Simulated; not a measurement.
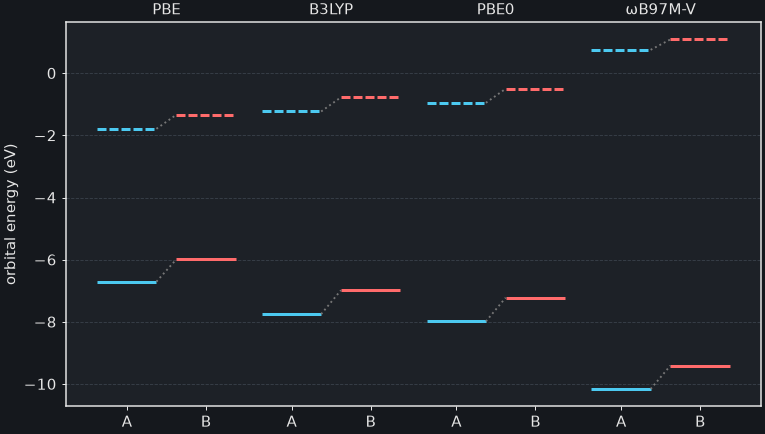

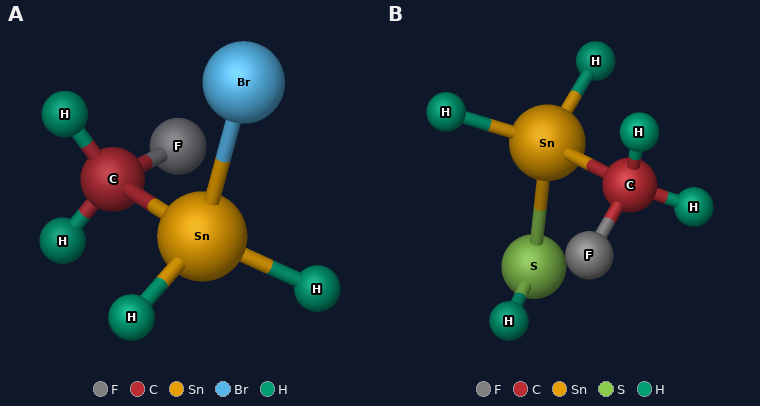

One change: A, CH₄BrFSn (SMILES F[CH2][SnH2][Br]), becomes B, CH₅FSSn (SMILES F[CH2][SnH2][SH]). Br on Sn is replaced by SH. HOMO (solid) and LUMO (dashed) computed in def2-TZVPP at PBE0-D4/def2-TZVP geometries, both minima by their frequencies, gas phase. Empty levels above zero depend strongly on the basis.

Q: What does the change do to HOMO and LUMO?

A: PBE: the HOMO rises by 0.71 eV, the LUMO rises by 0.45 eV, and the separation goes from 4.92 to 4.65 eV. B3LYP: the HOMO rises by 0.77 eV, the LUMO rises by 0.46 eV, and the separation goes from 6.52 to 6.21 eV. PBE0: the HOMO rises by 0.76 eV, the LUMO rises by 0.45 eV, and the separation goes from 7.03 to 6.72 eV. ωB97M-V: the HOMO rises by 0.75 eV, the LUMO rises by 0.34 eV, and the separation goes from 10.91 to 10.49 eV.

Q: Do the functionals agree on the effect?

A: They agree on the direction for both levels; the HOMO shift lies between 0.71 and 0.77 eV and the LUMO shift between 0.34 and 0.46 eV, while the separations themselves differ by up to 6.0 eV between functionals.

Note: core potentials past krypton; spin-orbit coupling is left out, and with Sn it can shift these values; one conformer of each flexible molecule.
